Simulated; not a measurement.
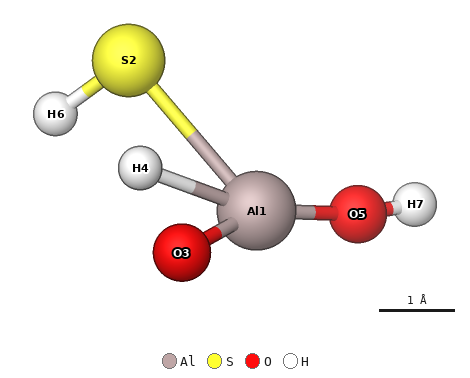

Figure 1. The input geometry (ball-and-stick view, seen at a tilt; atoms are numbered from 1 in the order of the input). Sticks mark near contacts.

## Run report: AlH$_{3}$SO$_{2}$, geometry relaxation

The run: geometry relaxation of AlH$_{3}$SO$_{2}$. Method and program: UKS PBE0/def2-SVP.

The input holds or restrains some coordinates. It belongs to a series of runs on one base structure; here: pulled along the bonds that form and break, towards end B. Figures and captions count atoms from 1; the log counts them from 0 in places.

**Output**
```
The last accepted step is kept in [file] (removed where the run ends without a failure and the disk answers)
Engine: dft, x86_64-unknown-linux-gnu
Functional definition: PBE0
  parameter a = 0.25
  parameter kappa = 0.804
  parameter beta = 0.06672455060314922
  exchange = (1 - a)*pbe_x(kappa = kappa, mu = beta*pi^2/3) + a*exact_x
  correlation = pbe_c(beta = beta)
787 factors; integrals over basis functions are off by at most 3.0e-4 eV
mean field evaluation 1: about -21546.6722 eV, gradient 5.3e1 eV
mean field evaluation 2: about -21500.7983 eV, gradient 1.1e2 eV
mean field evaluation 4: about -21556.7438 eV, gradient 7.6e0 eV
mean field evaluation 8: about -21556.9427 eV, gradient 1.4e-1 eV
mean field evaluation 16: about -21556.9428 eV, gradient 1.2e-5 eV
mean field -21556.94283598 eV, -792.2030374017 hartree, gradient 1.2e-5 eV, S^2 0.000000; 0 other end points of the search recorded, 0 dependent functions left out
the calculation of the forces begins
reference -21556.94286326 eV, -792.2030384041 hartree; 24, 24 occupied and 55, 55 virtual orbitals, 787 factors
relax step   1: F+E_penalty+E_count = -21556.94283598 eV  Δ(F+E_penalty+E_count) = +0.000e0 eV  max|allowed force component| = 2.064e0 eV/Å  E_restraint = 30.51329397 eV  max|allowed force component, restraints' pulls added| = 2.958e1 eV/Å  Δτ_max = 0.0000 Å  (28 SCF iters, accepted)
  distance H 3 - S 1 = 1.7963 Å
  distance Al 0 - S 1 = 2.6388 Å
  distance H 3 - O 2 = 1.2724 Å
these checks for a lower state are left out or cut short: starts, cluster_reference, orbital_swaps, neighbouring_geometries, increment
787 factors; integrals over basis functions are off by at most 3.1e-4 eV
mean field -21555.99980222 eV, -792.1683815500 hartree, gradient 6.9e-5 eV, S^2 0.000000; 0 other end points of the search recorded, 0 dependent functions left out
the calculation of the forces begins
reference -21555.99982953 eV, -792.1683825538 hartree; 24, 24 occupied and 55, 55 virtual orbitals, 787 factors
relax step   2: F+E_penalty+E_count = -21555.99980222 eV  Δ(F+E_penalty+E_count) = +9.430e-1 eV  max|allowed force component| = 2.607e0 eV/Å  E_restraint = 14.25921550 eV  max|allowed force component, restraints' pulls added| = 2.187e1 eV/Å  Δτ_max = 0.1970 Å  (32 SCF iters, accepted)
  distance H 3 - S 1 = 1.6565 Å
  distance Al 0 - S 1 = 2.9268 Å
  distance H 3 - O 2 = 1.5904 Å
these checks for a lower state are left out or cut short: starts, cluster_reference, orbital_swaps, neighbouring_geometries, increment
787 factors; integrals over basis functions are off by at most 6.0e-4 eV
mean field -21555.78603696 eV, -792.1605258216 hartree, gradient 3.1e-5 eV, S^2 0.000000; 0 other end points of the search recorded, 0 dependent functions left out
the calculation of the forces begins
reference -21555.78606417 eV, -792.1605268219 hartree; 24, 24 occupied and 55, 55 virtual orbitals, 787 factors
relax step   3: F+E_penalty+E_count = -21555.78603696 eV  Δ(F+E_penalty+E_count) = +2.138e-1 eV  max|allowed force component| = 3.350e0 eV/Å  E_restraint = 4.87238612 eV  max|allowed force component, restraints' pulls added| = 1.186e1 eV/Å  Δτ_max = 0.1949 Å  (33 SCF iters, accepted)
  distance H 3 - S 1 = 1.4964 Å
  distance Al 0 - S 1 = 3.1423 Å
  distance H 3 - O 2 = 1.9071 Å
these checks for a lower state are left out or cut short: starts, cluster_reference, orbital_swaps, neighbouring_geometries, increment
787 factors; integrals over basis functions are off by at most 9.3e-4 eV
mean field evaluation 32: about -21555.8056 eV, gradient 1.6e-2 eV
mean field -21555.80558389 eV, -792.1612441580 hartree, gradient 2.1e-5 eV, S^2 0.000000; 0 other end points of the search recorded, 0 dependent functions left out
the calculation of the forces begins
reference -21555.80561115 eV, -792.1612451599 hartree; 24, 24 occupied and 55, 55 virtual orbitals, 787 factors
relax step   4: F+E_penalty+E_count = -21555.80558389 eV  Δ(F+E_penalty+E_count) = -1.955e-2 eV  max|allowed force component| = 1.037e0 eV/Å  E_restraint = 0.30148169 eV  max|allowed force component, restraints' pulls added| = 2.750e0 eV/Å  Δτ_max = 0.1950 Å  (33 SCF iters, accepted)
  distance H 3 - S 1 = 1.3589 Å
  distance Al 0 - S 1 = 3.4280 Å
  distance H 3 - O 2 = 2.2182 Å
these checks for a lower state are left out or cut short: starts, cluster_reference, orbital_swaps, neighbouring_geometries, increment
787 factors; integrals over basis functions are off by at most 9.9e-4 eV
mean field -21555.82365506 eV, -792.1619082612 hartree, gradient 1.1e-5 eV, S^2 0.000000; 0 other end points of the search recorded, 0 dependent functions left out
the calculation of the forces begins
reference -21555.82368254 eV, -792.1619092714 hartree; 24, 24 occupied and 55, 55 virtual orbitals, 787 factors
relax step   5: F+E_penalty+E_count = -21555.82365506 eV  Δ(F+E_penalty+E_count) = -1.807e-2 eV  max|allowed force component| = 1.896e0 eV/Å  E_restraint = 0.00769155 eV  max|allowed force component, restraints' pulls added| = 1.896e0 eV/Å  Δτ_max = 0.1974 Å  (33 SCF iters, accepted)
  distance H 3 - S 1 = 1.3714 Å
  distance Al 0 - S 1 = 3.5460 Å
  distance H 3 - O 2 = 2.2837 Å
these checks for a lower state are left out or cut short: starts, cluster_reference, orbital_swaps, neighbouring_geometries, increment
787 factors; integrals over basis functions are off by at most 9.6e-4 eV
mean field -21555.87494049 eV, -792.1637929662 hartree, gradient 1.7e-5 eV, S^2 0.000000; 0 other end points of the search recorded, 0 dependent functions left out
the calculation of the forces begins
reference -21555.87496841 eV, -792.1637939923 hartree; 24, 24 occupied and 55, 55 virtual orbitals, 787 factors
relax step   6: F+E_penalty+E_count = -21555.87494049 eV  Δ(F+E_penalty+E_count) = -5.129e-2 eV  max|allowed force component| = 2.446e-1 eV/Å  E_restraint = 0.00133833 eV  max|allowed force component, restraints' pulls added| = 9.585e-2 eV/Å  Δτ_max = 0.1999 Å  (32 SCF iters, accepted)
  distance H 3 - S 1 = 1.3620 Å
  distance Al 0 - S 1 = 3.5510 Å
  distance H 3 - O 2 = 2.2681 Å
787 factors; integrals over basis functions are off by at most 9.6e-4 eV
mean field evaluation 64: about -21555.8749 eV, gradient 8.1e-5 eV
```

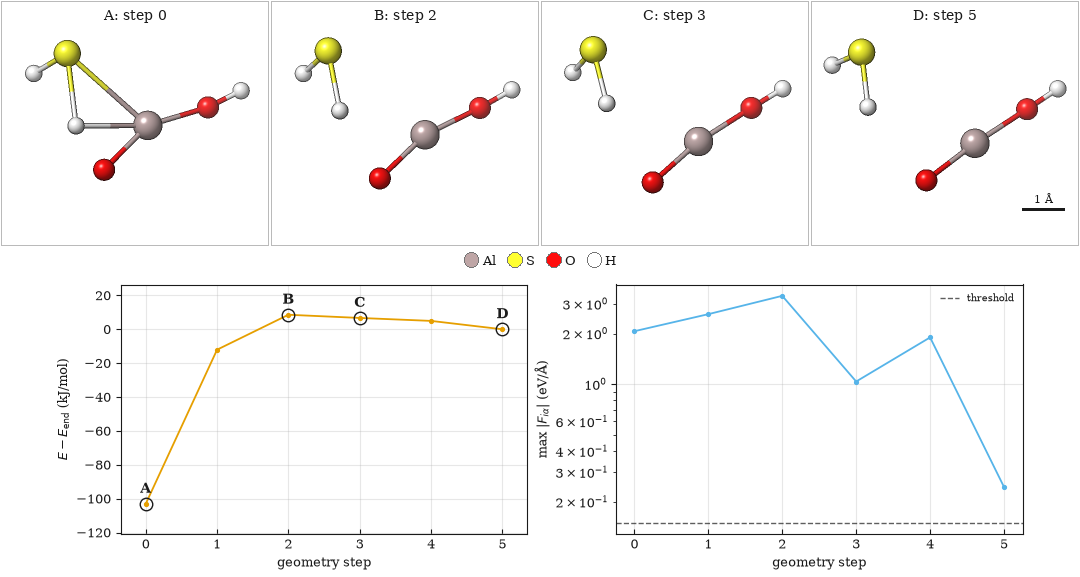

Figure 2. Frames of the restrained relaxation (ball-and-stick view, seen at a tilt) above the curves, on which the letters mark them (the first geometry is step 0 here and step 1 in the log).

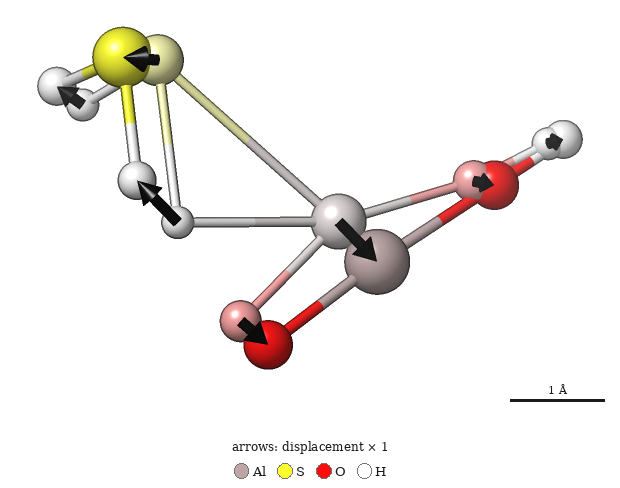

Figure 3. Start (faint) and end (solid) with the displacements as black arrows, at true length (ball-and-stick view, seen at a tilt). The two geometries are laid on each other by the best rigid fit. The largest move after the best rigid fit is that of H4, 0.63 Å. Largest moves by element: H 0.63 Å, Al 0.60 Å, S 0.40 Å, O 0.39 Å. Among the contacts that change: Al1–H4 1.932 → 2.868 Å, Al1–S2 2.639 → 3.551 Å, S2–H4 1.796 → 1.362 Å, Al1–O3 1.636 → 1.609 Å. New bonds form: S2–H4 (1.80 → 1.36 Å). Among the angles that change: O3–Al1–O5 153.4° → 176.2°, H4–S2–H6 83.1° → 90.9°, Al1–O5–H7 170.2° → 177.0°. Over 5 geometry steps the energy rises by 103.0 kJ/mol. Largest force component: 2.1 eV/Å at the start, 0.24 eV/Å at the end. (Atoms are counted from 1 in the order of the input.)

```
mean field -21555.87494049 eV, -792.1637929662 hartree, gradient 1.7e-5 eV, S^2 0.000000; 1 other end points of the search recorded, 0 dependent functions left out
the calculation of the forces begins
reference -21555.87496841 eV, -792.1637939923 hartree; 24, 24 occupied and 55, 55 virtual orbitals, 787 factors
Total energy: -21555.87496841 eV, -792.1637939923 hartree
Atom 0 at    -0.309257     0.864312    -0.916720 Å, force     0.091569    -0.244613     0.150893 eV/Å
Atom 1 at     0.758228    -1.861693     1.092934 Å, force    -0.149931     0.139399    -0.159887 eV/Å
Atom 2 at    -0.804067    -0.476272    -1.655799 Å, force     0.039372    -0.053336     0.083808 eV/Å
Atom 3 at     0.129102    -1.854461    -0.115012 Å, force     0.028810     0.103714    -0.152549 eV/Å
Atom 4 at     0.161740     2.285954    -0.250197 Å, force    -0.019869     0.074204    -0.003560 eV/Å
Atom 5 at    -0.415504    -2.058819     1.728096 Å, force     0.011548     0.031365     0.083786 eV/Å
Atom 6 at     0.479758     3.100980     0.116599 Å, force    -0.001499    -0.050735    -0.002490 eV/Å
Dipole moment:     0.114836     0.873750     0.450511 e Å
```

**Trajectory as extended XYZ (Å, eV, eV/Å), 6 frames, from step=1 to step=6**
```
7
Properties=species:S:1:pos:R:3:forces:R:3 step=1 energy=-21556.94284
Al   -0.1353    0.4898   -0.4841    0.8634  -0.6058   1.6892
S     0.7415   -1.4719    1.0477    0.2427   1.1545  -0.8058
O    -0.7138   -0.7373   -1.3984    0.8587  -2.0641   0.8564
H    -0.0749   -1.4405   -0.5521   -1.3886   1.0744  -1.9872
O     0.1797    2.0606   -0.1852   -0.0278   0.4442  -0.0545
H    -0.4686   -1.8189    1.4780   -0.5584  -0.0118   0.2779
H     0.4714    2.9182    0.0940    0.0099   0.0086   0.0241
7
Properties=species:S:1:pos:R:3:forces:R:3 step=2 energy=-21555.99980
Al   -0.1978    0.5888   -0.5849   -0.2104  -2.6066  -0.1713
S     0.7752   -1.6152    1.0771   -0.6619   0.9285  -1.9799
O    -0.7748   -0.6666   -1.4839    0.8329  -0.3968   1.1935
H     0.0241   -1.5070   -0.3953    0.0708   0.5042   0.0097
O     0.1731    2.0939   -0.1970    0.1231   0.9246   0.2079
H    -0.4781   -1.8199    1.4825   -0.4199  -0.0613   0.4582
H     0.4782    2.9260    0.1013    0.2656   0.7074   0.2819
7
Properties=species:S:1:pos:R:3:forces:R:3 step=3 energy=-21555.78604
Al   -0.2555    0.6646   -0.6787   -0.9468  -3.3496  -1.3451
S     0.7909   -1.7135    1.0886   -0.9529   0.6582  -1.9091
O    -0.8354   -0.5972   -1.5681    0.6809   0.5507   1.1220
H     0.1236   -1.5790   -0.2440    0.7468  -0.0392   0.6598
O     0.1723    2.1096   -0.1972    0.4614   1.6461   0.6398
H    -0.4818   -1.8212    1.4892   -0.2336  -0.0812   0.5679
H     0.4858    2.9367    0.1100    0.2441   0.6150   0.2646
7
Properties=species:S:1:pos:R:3:forces:R:3 step=4 energy=-21555.80558
Al   -0.3467    0.7470   -0.8138   -0.2208  -1.0368  -0.5234
S     0.8054   -1.8427    1.1143   -0.5618   0.3752  -0.1703
O    -0.8876   -0.5270   -1.6478    0.1756   0.0511   0.4184
H     0.2356   -1.6586   -0.1056    0.2304  -0.0844  -0.6710
O     0.1741    2.1469   -0.1972    0.0069   0.2069   0.1595
H    -0.4832   -1.8267    1.5213    0.1082  -0.1108   0.5082
H     0.5024    2.9610    0.1287    0.2615   0.5988   0.2786
7
Properties=species:S:1:pos:R:3:forces:R:3 step=5 energy=-21555.82366
Al   -0.3652    0.8198   -0.8606    0.1419  -0.3501  -0.0189
S     0.7618   -1.9003    1.1154   -0.2718   0.2557  -0.2454
O    -0.8649   -0.5068   -1.6243    0.0619  -0.0279   0.1592
H     0.2864   -1.8384   -0.1695   -0.1011   0.0281   0.1569
O     0.1647    2.2310   -0.2237    0.6688   1.8963   0.7752
H    -0.4903   -1.8949    1.6416    0.1906  -0.0329  -0.1362
H     0.5076    3.0896    0.1209   -0.6903  -1.7692  -0.6908
7
Properties=species:S:1:pos:R:3:forces:R:3 step=6 energy=-21555.87494
Al   -0.3093    0.8643   -0.9167    0.0916  -0.2446   0.1509
S     0.7582   -1.8617    1.0929   -0.1499   0.1394  -0.1599
O    -0.8041   -0.4763   -1.6558    0.0394  -0.0533   0.0838
H     0.1291   -1.8545   -0.1150    0.0288   0.1037  -0.1525
O     0.1617    2.2860   -0.2502   -0.0199   0.0742  -0.0036
H    -0.4155   -2.0588    1.7281    0.0115   0.0314   0.0838
H     0.4798    3.1010    0.1166   -0.0015  -0.0507  -0.0025
```

This output came from the following input.

**The input**
```yaml
crystal:
  periodic: [false, false, false]
  atoms:
    - { symbol: Al, position_ang: [-0.1353, 0.4898, -0.4841] }
    - { symbol: S, position_ang: [0.7415, -1.4719, 1.0477] }
    - { symbol: O, position_ang: [-0.7138, -0.7373, -1.3984] }
    - { symbol: H, position_ang: [-0.0749, -1.4405, -0.5521] }
    - { symbol: O, position_ang: [0.1797, 2.0606, -0.1852] }
    - { symbol: H, position_ang: [-0.4686, -1.8189, 1.478] }
    - { symbol: H, position_ang: [0.4714, 2.9182, 0.094] }
magnetization:
  spin_polarized: true
basis:
  gaussian: { orbitals: def2-SVP }
hamiltonian:
  xc: pbe0
relax:
  f_tol: 0.15
  max_steps: 25
  restrain:
    - { distance: [3, 1], at: 1.36, k: 30.0 }
    - { distance: [0, 1], at: 3.56, k: 30.0 }
    - { distance: [3, 2], at: 2.27, k: 30.0 }
```

Command:
```bash
dft run input.yaml --threads 2 --pin off --max-ram 3072MiB --backend cpu --events-out ev --progress --plain --runs-dir out
```

**Results in brief**

- outcome: converged under the restraints of the input
- total energy: −21555.8750 eV
- mean-field energy: −21555.8750 eV
- largest force (length of the vector) at the end, held atoms and coordinates included: 0.302 eV/Å
- hardware: 2 threads of Intel Xeon @ 2.90GHz (Ice Lake), 16 GiB of memory available, shared host
- wall time: 12 s (CPU time 22 s)
- peak memory: 0.23 GiB
